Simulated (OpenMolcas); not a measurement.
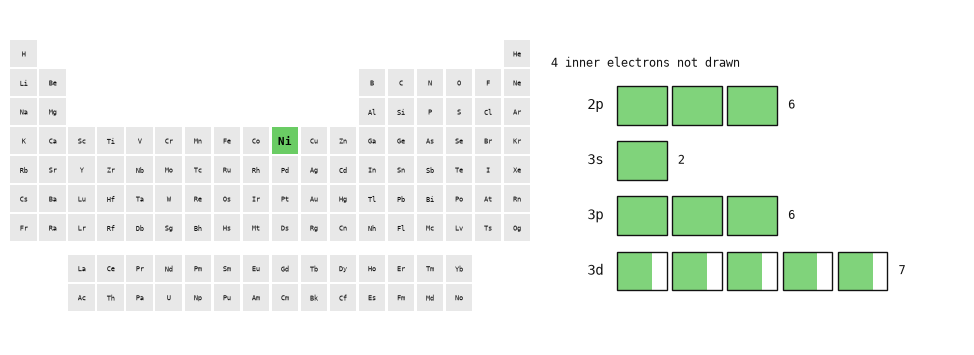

Figure 1. Left, the place of nickel in the periodic table; right, the outer shells of the leading configuration of the lowest level: a box for each of the 2l + 1 orbitals, shaded by the share of the shell that is filled, with the electron count at the right.

## Multiconfigurational calculation: Ni³⁺ complex (part 1 of 2)

System: Ni³⁺ with 6 ligands (S; octahedron, 2.38 Å), neutralised by 6 outer point charges of +1.5 e, whose field is part of the energies.
Method: state-averaged CASSCF, active space 7 electrons in the shell 3d, basis ANO-RCC-VDZP on the metal and ANO-RCC-VDZP on the ligands, DKH2 scalar Hamiltonian, spin-orbit coupling by RASSI with atomic mean-field integrals (OpenMolcas).

### Input
```
&GATEWAY
Coord
7

Ni 0.0 0.0 0.0
S 2.380000 0.000000 0.000000
S 0.000000 2.380000 0.000000
S -2.380000 0.000000 0.000000
S 0.000000 -2.380000 0.000000
S 0.000000 0.000000 2.380000
S 0.000000 0.000000 -2.380000
Basis=Ni.ANO-RCC-VDZP,S.ANO-RCC-VDZP
Group=XYZ
NoMove
AngMom=0.0 0.0 0.0
AMFI
RICD
XField
3 Angstrom 0
4.780000 0.000000 0.000000 1.500000
0.000000 4.780000 0.000000 1.500000
0.000000 0.000000 4.780000 1.500000
&SEWARD
&RASSCF
FileOrb=start.orb
Symmetry=1
Spin=4
nActEl=7 0 0
Inactive=30 33
Ras2=5 0
CIRoot=10 10 1
SDav=10
CIMx=300
Iter=150 100
PrWF=0.3
OrbListing=Nothing
MaxOrb=0
LevShft=1.0
>>> COPY $Project.JobIph JOB001
&RASSCF
FileOrb=start.orb
Symmetry=1
Spin=2
nActEl=7 0 0
Inactive=30 33
Ras2=5 0
CIRoot=40 40 1
SDav=40
CIMx=300
Iter=150 100
PrWF=0.3
OrbListing=Nothing
MaxOrb=0
LevShft=1.0
>>> COPY $Project.JobIph JOB002
&RASSI
NrOfJobIphs=2 10 40
1 2 3 4 5 6 7 8 9 10
1 2 3 4 5 6 7 8 9 10 11 12 13 14 15 16 17 18 19 20 21 22 23 24 25 26 27
28 29 30 31 32 33 34 35 36 37 38 39 40
IphNames
JOB001
JOB002
EJob
SpinOrbit
DIPRint=1.0
SOCoupling=1000.0
Subsets=2
Property=9
'ANGMOM' 1 'ANGMOM' 2 'ANGMOM' 3 'MLTPL  1' 1 'MLTPL  1' 2 'MLTPL  1' 3
'AMFI' 1 'AMFI' 2 'AMFI' 3
SOProperty=3
'ANGMOM' 1 'ANGMOM' 2 'ANGMOM' 3
```

The file start.orb holds starting orbitals from an earlier step. A driver script formed the levels outside the program, from RASSI's spin-orbit matrix and the active-space energies, averaged over the components of each term or state.

Launched with:
```bash
OMP_NUM_THREADS=1 MOLCAS_MEM=2457 MOLCAS_PROJECT=a pymolcas a.inp > a.log  # once for each step of the input, in one work folder
```

### Output (extracts)
```
--- SEWARD ---
Basis set label: NI.ANO-RCC...5S4P2D1F.

      Electronic valence basis set:
      ------------------
      Associated Effective Charge  28.000000 au
      Associated Actual Charge     28.000000 au
      Nuclear Model: Point charge

      Shell  nPrim  nBasis  Cartesian Spherical Contaminant
         s      21       5        X
         p      15       4        X
         d      10       2                 X
         f       6       1                 X
                  Relativistic Douglas-Kroll-Hess integrals:
                    - DKH order of Hamiltonian: 2
                    - DKH order of Properties : 0
                  Atomic mean-field integrals
--- RASSCF ---
Wave function specifications:
      -----------------------------

      Number of closed shell electrons         126
      Number of electrons in active shells       7
      Max number of holes in RAS1 space          0
      Max nr of electrons in RAS3 space          0
      Number of inactive orbitals               63
      Number of active orbitals                  5
      Number of secondary orbitals              74
      Spin quantum number                      1.5
      State symmetry                             1
Orbital specifications:
      -----------------------

      Symmetry species                           1   2
                                                ag  au
      Frozen orbitals                            0   0
      Inactive orbitals                         30  33
      Active orbitals                            5   0
      RAS1 orbitals                              0   0
      RAS2 orbitals                              5   0
      RAS3 orbitals                              0   0
      Secondary orbitals                        34  40
      Deleted orbitals                           0   0
      Number of basis functions                 69  73
      Number of CSFs                            10
      Number of root(s) required                10
      Iter CI   SX   CI       RASSCF       Energy    max ROT     max BLB   max BLB  Level Ln srch  Step   QN
          iter iter root      energy       change     param      element    value   shift minimum  type update
 Nr of preliminary CI iterations:   1
      Total energies have been shifted. Add                -3000.00 au
        1   1   10    0  -913.55710870    0.00E+00  -7.66E-02   35  41 1  5.36E-01*  1.85   0.00    SX    NO
        2   1   11    0  -914.69322674   -1.14E+00* -5.84E-02   30  64 1 -2.75E-01*  1.51   0.00    SX    NO
        3   1   11    0  -915.23868408   -5.45E-01* -4.47E-02   30  64 1 -1.85E-01*  1.45   0.00    SX    NO
        4   1   11    0  -915.47597266   -2.37E-01* -3.51E-02   33  68 2 -1.23E-01*  1.41   0.00    SX    NO
        5   1   11    0  -915.57784916   -1.02E-01* -3.72E-02   33  68 2 -8.38E-02*  1.39   2.50    LS   YES
        6   1   11    0  -915.63822989   -6.04E-02* -2.14E-02   33  68 2 -4.12E-02*  1.35   1.69    LS   YES
        7   1   11    0  -915.65022544   -1.20E-02* -1.63E-02   26  62 1  4.33E-02*  1.33   1.21    QN   YES
        8   1   10    0  -915.66754498   -1.73E-02* -2.04E-02   26  62 1  3.51E-02*  1.33   2.50    LS   YES
        9   1   10    0  -915.68032815   -1.28E-02* -1.70E-02   17  53 1  2.50E-02*  1.32   1.81    QN   YES
       10   1   10    0  -915.68842555   -8.10E-03*  9.48E-03   27  68 2  1.91E-02*  1.30   1.48    QN   YES
        ...
       22   1    6    0  -915.69321441   -5.70E-08* -9.95E-05   24  61 1  4.57E-05   1.29   1.52    QN   YES
       23   1    6    0  -915.69321443   -2.42E-08* -7.29E-05   30  39 1 -1.97E-05   1.29   1.53    QN   YES
       24   1    5    0  -915.69321444   -1.08E-08* -5.17E-05   24  61 1 -1.62E-05   1.29   1.56    QN   YES
       25   1    5    0  -915.69321445   -4.92E-09   2.77E-05   24  61 1 -1.70E-05   1.29   1.49    QN   YES
      Convergence after 25 iterations
       26   1    5    0  -915.69321445   -1.75E-09   2.77E-05   24  61 1 -7.46E-06   1.29   1.49    QN   YES
      Natural orbitals and occupation numbers for root  1
      sym 1:   1.139213   1.860787   1.000000   1.860787   1.139213
      Natural orbitals and occupation numbers for root  2
      sym 1:   1.133016   1.866984   1.866984   1.133016   1.000000
      Natural orbitals and occupation numbers for root  3
      sym 1:   1.866983   1.133017   1.133017   1.866983   1.000000
::    RASSCF root number  1 Total energy:  -3915.73007220
::    RASSCF root number  2 Total energy:  -3915.73007220
::    RASSCF root number  3 Total energy:  -3915.73007220
::    RASSCF root number  4 Total energy:  -3915.71262611
::    RASSCF root number  5 Total energy:  -3915.71262611
::    RASSCF root number  6 Total energy:  -3915.71262611
::    RASSCF root number  7 Total energy:  -3915.68733745
::    RASSCF root number  8 Total energy:  -3915.63890405
::    RASSCF root number  9 Total energy:  -3915.63890405
::    RASSCF root number 10 Total energy:  -3915.63890405
--- RASSCF ---
Wave function specifications:
      -----------------------------

      Number of closed shell electrons         126
      Number of electrons in active shells       7
      Max number of holes in RAS1 space          0
      Max nr of electrons in RAS3 space          0
      Number of inactive orbitals               63
      Number of active orbitals                  5
      Number of secondary orbitals              74
      Spin quantum number                      0.5
      State symmetry                             1
Orbital specifications:
      -----------------------

      Symmetry species                           1   2
                                                ag  au
      Frozen orbitals                            0   0
      Inactive orbitals                         30  33
      Active orbitals                            5   0
      RAS1 orbitals                              0   0
      RAS2 orbitals                              5   0
      RAS3 orbitals                              0   0
      Secondary orbitals                        34  40
      Deleted orbitals                           0   0
      Number of basis functions                 69  73
      Number of CSFs                            40
      Number of root(s) required                40
      Iter CI   SX   CI       RASSCF       Energy    max ROT     max BLB   max BLB  Level Ln srch  Step   QN
          iter iter root      energy       change     param      element    value   shift minimum  type update
 Nr of preliminary CI iterations:   1
      Total energies have been shifted. Add                -3000.00 au
        1   1    8    0  -915.58033630    0.00E+00  -1.39E-02   34  40 1 -1.42E-02*  1.34   0.00    SX    NO
        2   1    9    0  -915.58283477   -2.50E-03* -1.17E-02   34  40 1 -9.57E-03*  1.33   0.00    SX    NO
        3   1    9    0  -915.58454920   -1.71E-03* -1.00E-02   35  41 1 -8.05E-03*  1.32   0.00    SX    NO
        4   1    9    0  -915.58580478   -1.26E-03* -8.78E-03   35  41 1 -6.74E-03*  1.31   0.00    SX    NO
        5   1    9    0  -915.58674963   -9.45E-04* -4.62E-02   35  41 1 -5.94E-03*  1.30   2.50    QN   YES
        6   1    9    0  -915.58965256   -2.90E-03* -1.54E-02   22  36 1 -5.65E-03*  1.27   1.33    QN   YES
        7   1    8    0  -915.58994929   -2.97E-04* -5.21E-03   22  36 1 -4.00E-03*  1.26   1.28    QN   YES
        8   1    8    0  -915.59002377   -7.45E-05*  4.33E-03   22  36 1 -2.62E-03*  1.25   2.08    QN   YES
        9   1    8    0  -915.59009536   -7.16E-05* -3.37E-03   35  41 1  1.01E-03*  1.26   1.39    QN   YES
       10   1    7    0  -915.59011895   -2.36E-05* -3.02E-03   22  42 1 -9.94E-04*  1.26   1.45    QN   YES
       11   1    7    0  -915.59012872   -9.77E-06* -1.49E-03   22  42 1 -8.13E-04*  1.26   1.41    QN   YES
       12   1    7    0  -915.59013300   -4.28E-06*  8.63E-04   22  36 1  4.15E-04*  1.26   1.57    QN   YES
       13   1    7    0  -915.59013525   -2.25E-06*  6.27E-04   22  50 1  3.54E-04*  1.26   1.46    QN   YES
       14   1    7    0  -915.59013608   -8.30E-07*  3.19E-04   22  50 1  2.37E-04*  1.26   1.47    QN   YES
       15   1    6    0  -915.59013639   -3.05E-07* -1.14E-04   22  50 1  1.17E-04*  1.26   1.48    QN   YES
       16   1    6    0  -915.59013650   -1.12E-07*  8.35E-05   22  42 1  6.54E-05   1.26   1.44    QN   YES
       17   1    6    0  -915.59013653   -3.49E-08*  3.69E-05   22  42 1  3.67E-05   1.26   1.39    QN   YES
       18   1    5    0  -915.59013654   -9.45E-09  -1.33E-05   22  42 1  2.23E-05   1.26   1.42    QN   YES
      Convergence after 18 iterations
       19   1    5    0  -915.59013655   -2.90E-09  -1.33E-05   22  42 1  1.26E-05   1.26   1.42    QN   YES
      Natural orbitals and occupation numbers for root  1
      sym 1:   1.958800   1.919485   0.169018   1.932276   1.020421
      Natural orbitals and occupation numbers for root  2
      sym 1:   1.914907   1.954222   1.020421   1.941431   0.169018
      Natural orbitals and occupation numbers for root  3
      sym 1:   1.804754   1.180226   0.592140   1.804934   1.617947
::    RASSCF root number  1 Total energy:  -3915.66249133
::    RASSCF root number  2 Total energy:  -3915.66249133
::    RASSCF root number  3 Total energy:  -3915.64905025
::    RASSCF root number  4 Total energy:  -3915.64905025
::    RASSCF root number  5 Total energy:  -3915.64905025
::    RASSCF root number  6 Total energy:  -3915.64596161
::    RASSCF root number  7 Total energy:  -3915.64596161
::    RASSCF root number  8 Total energy:  -3915.64596161
::    RASSCF root number  9 Total energy:  -3915.63063918
::    RASSCF root number 10 Total energy:  -3915.62877486
::    RASSCF root number 11 Total energy:  -3915.62877486
::    RASSCF root number 12 Total energy:  -3915.62877486
::    RASSCF root number 13 Total energy:  -3915.62136764
::    RASSCF root number 14 Total energy:  -3915.62136764
::    RASSCF root number 15 Total energy:  -3915.62136764
::    RASSCF root number 16 Total energy:  -3915.61515412
::    RASSCF root number 17 Total energy:  -3915.61515412
::    RASSCF root number 18 Total energy:  -3915.61515412
::    RASSCF root number 19 Total energy:  -3915.60658165
::    RASSCF root number 20 Total energy:  -3915.60658165
::    RASSCF root number 21 Total energy:  -3915.59652609
::    RASSCF root number 22 Total energy:  -3915.59652609
::    RASSCF root number 23 Total energy:  -3915.59652609
::    RASSCF root number 24 Total energy:  -3915.59593298
::    RASSCF root number 25 Total energy:  -3915.59593298
::    RASSCF root number 26 Total energy:  -3915.59593298
::    RASSCF root number 27 Total energy:  -3915.59592313
::    RASSCF root number 28 Total energy:  -3915.59592313
::    RASSCF root number 29 Total energy:  -3915.55467432
::    RASSCF root number 30 Total energy:  -3915.55467432
```

(Continued in part 2.) Outcome of the run: converged.

Run time: the OpenMolcas run behind this (7 atoms in its input) took 38 s (wall time) on one thread of Arm Neoverse V1. The host was shared with other jobs, which can slow a run.
